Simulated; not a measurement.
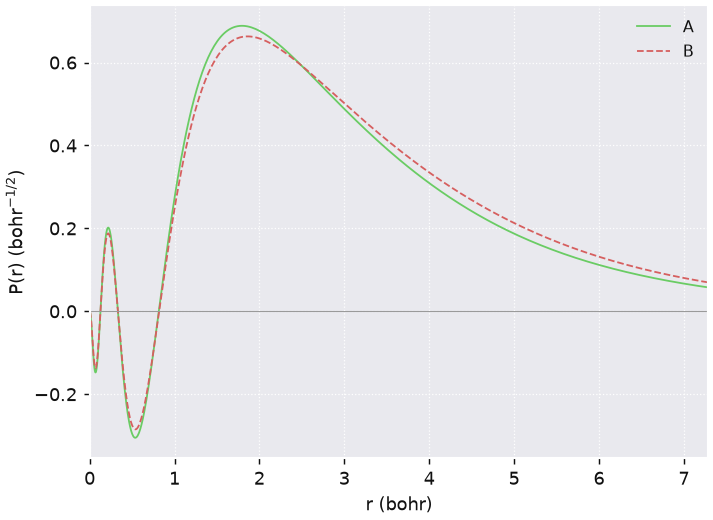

The neutral rutherfordium atom was computed in two configurations: [Rn] 5f13 6d3 7s2 (5f5/2: 6, 5f7/2: 7, 6d3/2: 3); [Rn] 5f14 6d2 7s1 7p1 (6d3/2: 2, 7p1/2: 1). All numbers are computed, not measured: Dirac Kohn-Sham, PBEsol, spin-unpolarised, spherical densities, finite nucleus (the in-house radial solver).

The plot shows P(r) = r R(r) of the 6d3/2 orbital in both runs (large components where relativistic).

### Which curve belongs to which run?

A is [Rn] 5f13 6d3 7s2 (5f5/2: 6, 5f7/2: 7, 6d3/2: 3) (⟨r⟩ = 2.47 bohr, eigenvalue −3.35 eV); B is [Rn] 5f14 6d2 7s1 7p1 (6d3/2: 2, 7p1/2: 1) (⟨r⟩ = 2.60 bohr, eigenvalue −3.34 eV). The orbital is smaller where the other electrons screen the nucleus less.

Time and hardware: of two timed runs behind this, the shorter took 0.24 s of wall time and the longer 0.26 s, on one thread (processor not recorded).
